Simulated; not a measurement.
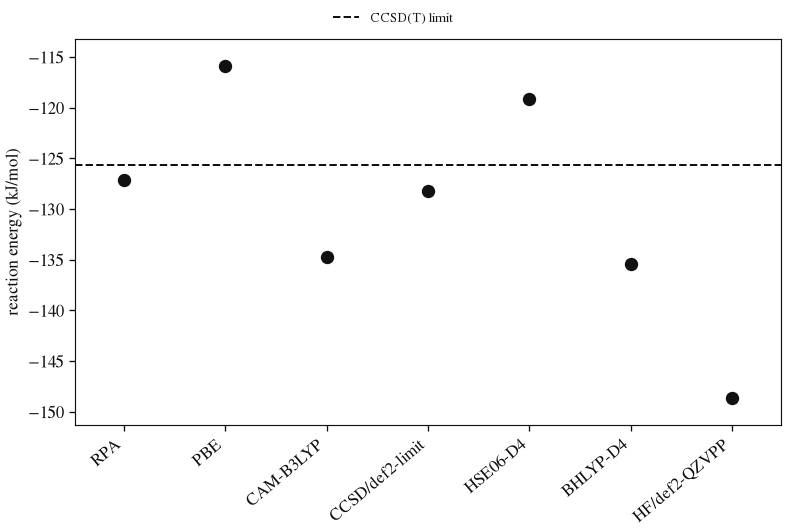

Electronic reaction energy of CH₅AlF₂Si (FC[SiH](F)[AlH2]) + H₂O (O) → AlSiH₄OF (O[SiH](F)[AlH2]) + CH₃F (CF) (SMILES in brackets) at several levels (functionals in def2-TZVPP unless a basis is named), isolated molecules at PBE0-D4 triple-zeta geometries, minima by their frequencies, no zero-point or thermal terms. The line is frozen-core CCSD(T) at the basis limit (MP2 extrapolated from triple and quadruple zeta, plus CCSD(T) less MP2 in a smaller set). RPA holds a correlation term that converges slowly with the basis, so part of the distance to the limit is basis error. No dispersion term is added to PBE and CAM-B3LYP.

Question: What do zero-point energy and temperature add?

Answer: Zero-point change 6.1 kJ/mol; at 298.15 K and 1 bar the CCSD(T) limit plus thermal terms gives an enthalpy of reaction of −122.5 and a free energy of −123.2 kJ/mol (harmonic PBE0-D4 modes, ideal gas).

Question: Give the values.

Answer:
| level | kJ/mol | less CCSD(T) limit |
| --- | --- | --- |
| RPA | −127.2 | −1.5 |
| PBE | −115.8 | 9.8 |
| CAM-B3LYP | −134.8 | −9.1 |
| CCSD/def2-limit | −128.2 | −2.5 |
| HSE06-D4 | −119.1 | 6.5 |
| BHLYP-D4 | −135.5 | −9.8 |
| HF/def2-QZVPP | −148.7 | −23.0 |
| CCSD(T) limit | −125.7 | 0.0 |

Caveats: one conformer of each flexible molecule.
